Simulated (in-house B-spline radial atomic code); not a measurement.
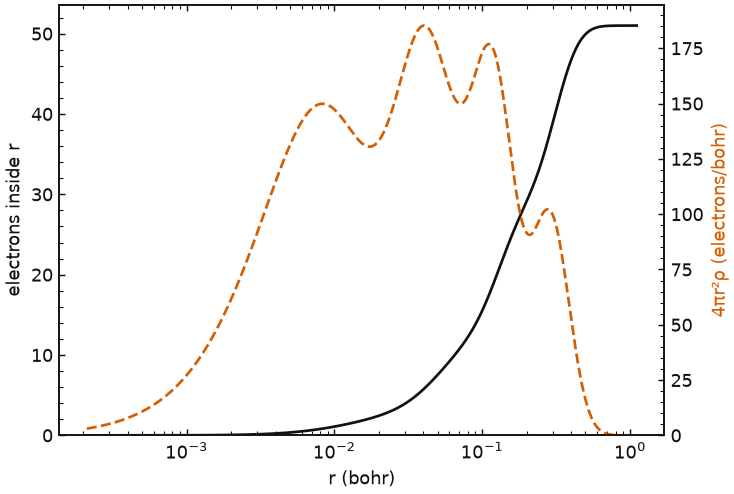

System: the Am⁴⁴⁺ ion, configuration [Kr] 4d10 4f5 (open shells shared over both j by 2j + 1). All numbers are computed, not measured: Dirac-Hartree-Fock, average of configuration, Fermi nucleus, basis-set limit (an in-house B-spline radial code).

```
Z = 95
electrons = 51.0
configuration = [Kr] 4d10 4f5
hamiltonian = dirac
method = hf
spin_polarised = False
nucleus = fermi
rms_radius = 5.9048
mass_number = 243
atomic_mass = 243.061379889
speed_of_light = 137.035999084
```

The plot shows the number of electrons inside radius r (solid) and the radial density 4πr²ρ (dashed).

What does the plot show?

The count levels off at 51 electrons. Half of them lie within 0.164 bohr, 90 % within 0.385 bohr and 99 % within 0.548 bohr. The radial density has minima at 0.017, 0.071 and 0.21 bohr, where the count stands at 2.1, 10.9 and 30.0; these part the shells that the density resolves.

A run of the calculation behind this took 0.59 s of wall time on one thread (processor not recorded).
